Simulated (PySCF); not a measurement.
## Electronic structure of TeCl (doublet) in real space

```yaml
atoms:
  - { symbol: Te, position_ang: [0.0000, 0.0000, -0.4997] }
  - { symbol: Cl, position_ang: [0.0000, 0.0000, 1.8563] }
```

These are results of PBE0/x2c-SVPall, spin-free X2C-1e, Gaussian nucleus, at a bond length of 2.356 Å in PySCF, not measurements.

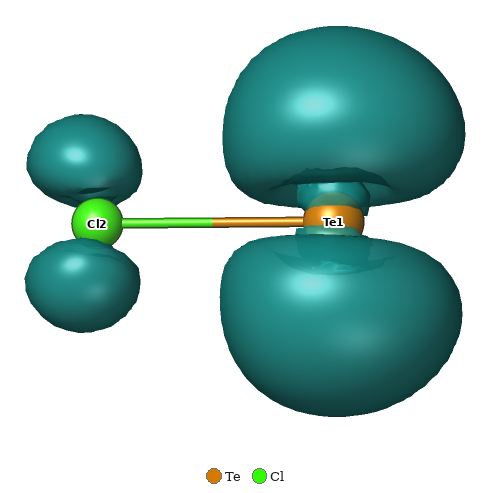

Figure 1. Isosurfaces of the spin density at +0.02 (teal) and −0.02 e/Å³ (pink), seen from one side.

Q: Where is the unpaired spin?

A: The unpaired spin (1 electron) lies mostly on Te1 (about 0.9) and Cl2 (about 0.1), in electrons by Hirshfeld's partition.

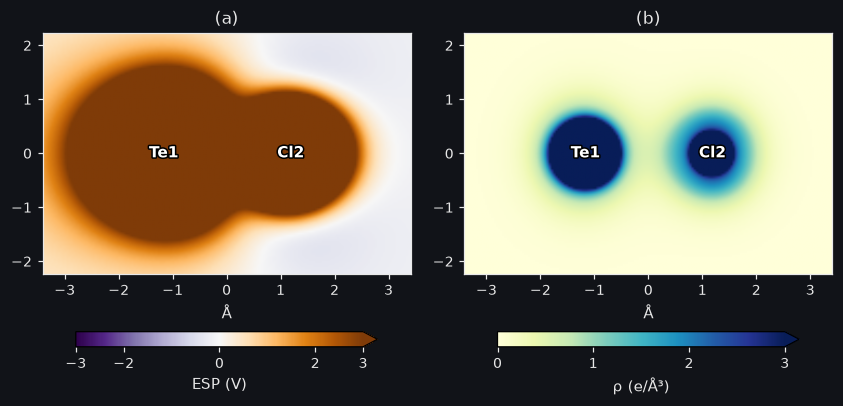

Figure 2. (a) molecular electrostatic potential; (b) electron density on a plane that holds the molecular axis.

Q: Read the bonding off the picture.

A:
- The section cuts through Te and Cl sites.
- Te–Cl (2.36 Å): ρ is about 0.57 e/Å³ halfway.
- In this plane, outside the dense part of the molecule, the potential is most negative (−0.4 V) near Cl2.

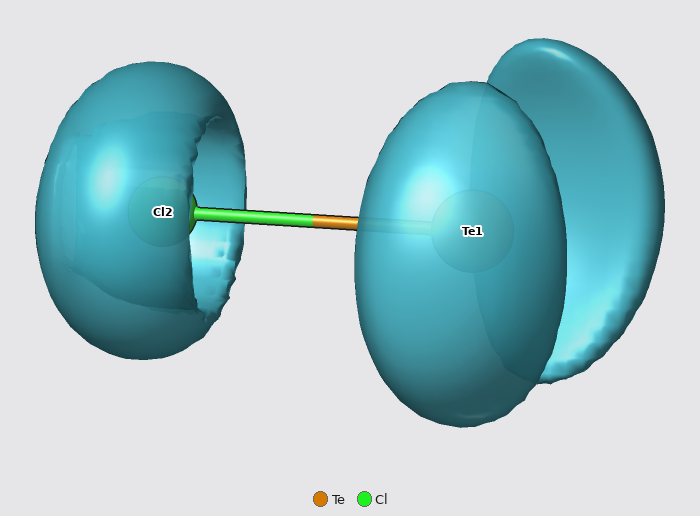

Figure 3. Isosurface of the ELF at 0.85 (cyan), seen from one side. Only the valence region is drawn (cores and ρ < 0.01 e/Å³ removed).

Q: Describe the localisation domains.

A: The ELF exceeds this value in two lobes on Te, pointing away from the bonds (non-bonding electrons) and one region wrapped around Cl (its lone pairs, merged into a ring or cap). Along the contacts the grid gives the following. Te–Cl (2.36 Å): the ELF peaks at about 0.80 in the valence shell of Cl, 0.9 Å from its nucleus, and drops to about 0.15 between the two atoms.

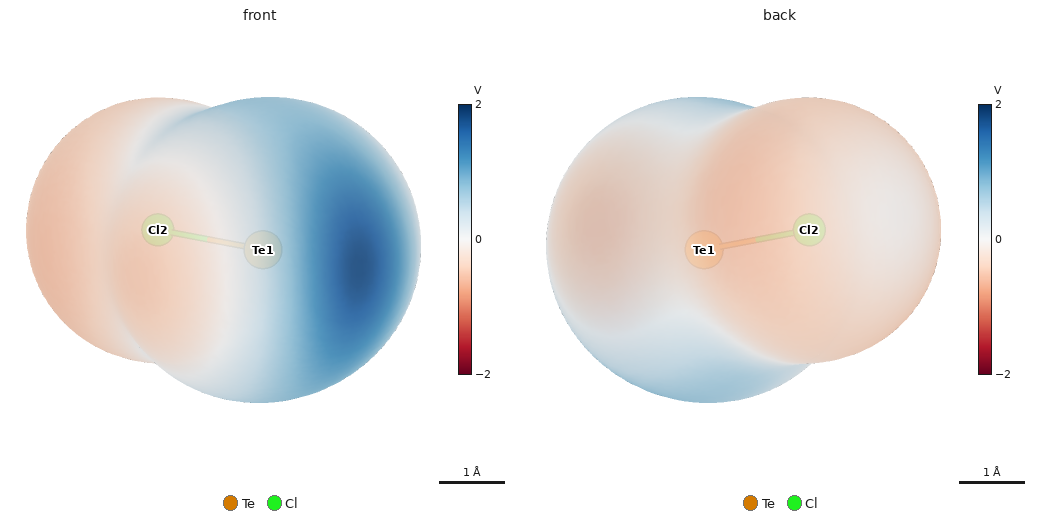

Figure 4. The electrostatic potential painted on the density surface at 0.001 e/bohr³, seen from the front and from behind; red is negative and blue positive.

Q: Describe the electrostatic potential map.

A: The most negative region (about −0.6 V) lies over Cl2, the most positive (about +1.8 V) over Te1.
